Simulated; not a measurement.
# STM images of Ir(311)

Constant-current images of Ir(311), simulated with PBE, 22 × 14 k-points in the plane, at a sample bias of −1.5 V and +1.5 V. Heights count from the topmost atom.

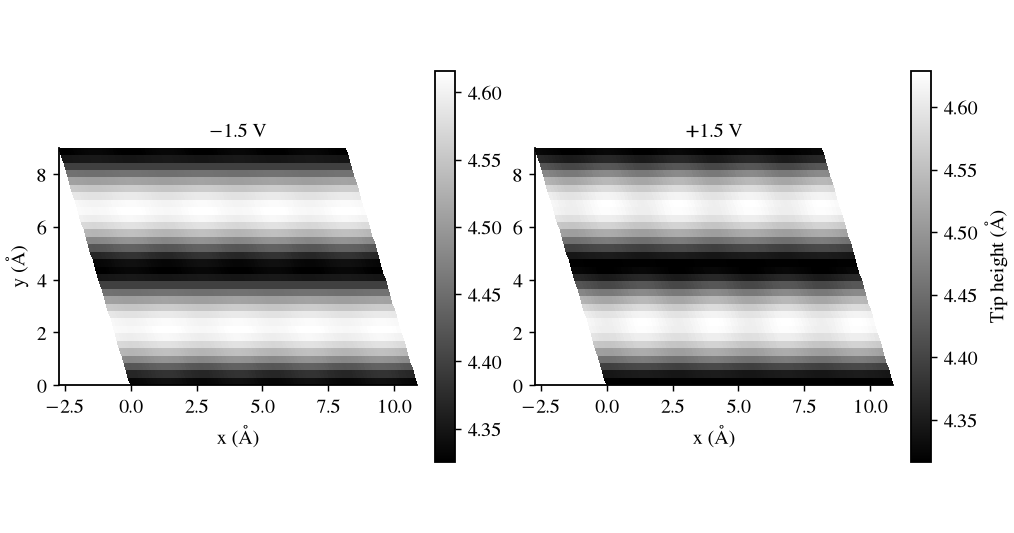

At −1.5 V, where electrons tunnel out of filled states of the sample, the tip stands highest along rows of Ir atoms, and its height varies by 0.29 Å. At +1.5 V, where electrons tunnel into empty states of the sample, the tip stands highest along rows of Ir atoms, and its height varies by 0.31 Å. Both polarities show the maximum at the same kind of site. The images rest on the density of states at the tip's centre (Tersoff–Hamann), without a real tip's shape or forces.

The run (SCF and DOS, PBE, Ir, 8 atoms, k-mesh 22×14×1, cutoff 420 eV) took 2.9 min on 4 threads of Arm Neoverse V2, shared host.
